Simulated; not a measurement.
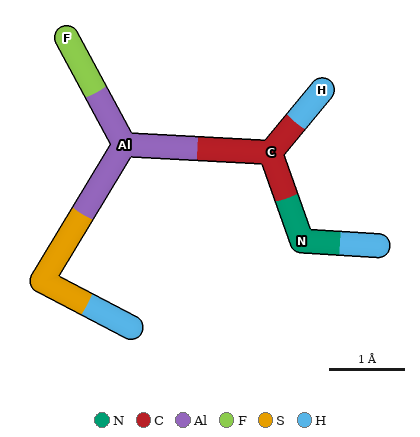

*The structure (stick view, seen at a tilt). Sticks mark near contacts.*

Single-point calculation, with input and output: CH3AlFNS

- system: CH3AlFNS, SMILES N=[CH][Al]([F])[SH]
- method: RKS wB97X/6-31++G**

The geometry comes from this level: PBE0-D4/def2-TZVP.

**Input file**
```yaml
crystal:
  periodic: [true, true, true]
  atoms:
    - {symbol: N, position_ang: [-0.200622, 1.259154, 0.727741]}
    - {symbol: C, position_ang: [0.692900, 0.352591, 0.665267]}
    - {symbol: Al, position_ang: [0.222593, -1.074240, -0.605168]}
    - {symbol: F, position_ang: [1.225567, -2.356526, -0.853317]}
    - {symbol: S, position_ang: [-1.650077, -0.903403, -1.660794]}
    - {symbol: H, position_ang: [0.036660, 2.005883, 1.386975]}
    - {symbol: H, position_ang: [1.608225, 0.405627, 1.273265]}
    - {symbol: H, position_ang: [-1.842947, 0.253814, -0.989672]}
basis:
  gaussian: {orbitals: "6-31++G**", point_charges: [{charge: 1.00, position_ang: [4.472, -0.495, -0.135]}]}
hamiltonian: {xc: {name: wB97X}}
output: {forces: true}
```

Run on 2 threads of Arm Neoverse V1, 23 GiB of memory available, shared host.

Launched with:
```bash
dft run in.yaml --threads 2 --pin off --events-out ev --progress --plain --max-ram 4352MiB
```

**What the program printed**
```
Error: YAML parse error: error: line 2 column 3: crystal: missing field `lattice` (a structure is typed as `lattice` and `atoms`, a molecule's as `atoms` in Å alone, or read from a run's directory, `checkpoint`)
 --> <input>:2:3
  |
1 | crystal:
2 |   periodic: [true, true, true]
  |   ^ crystal: missing field `lattice` (a structure is typed as `lattice` and `atoms`, a molecule's as `atoms` in Å alone, or read from a run's directory, `checkpoint`)
3 |   atoms:
4 |     - {symbol: N, position_ang: [-0.200622, 1.259154, 0.727741]}
  |
```

**What the run reported**

```tsv
quantity	value
outcome	refused by the program
```

The input was spoiled on purpose: periodic. The program refused the input: “YAML parse error: error: line 2 column 3: crystal: missing field `lattice` (a structure is typed as `lattice` and `atoms`, a molecule's as `atoms` in Å alone, or read from a run's directory, `checkpoint`) --> <input>:2:3 | 1 | crystal: 2 | periodic: [true, true, true] | ^ crystal: missing field `lattice` (a structure …”

The run behind this (8 atoms in its input) lasted 0.05 s of wall time on 2 threads of Arm Neoverse V1. The machine was shared with other jobs. The program was a development build.
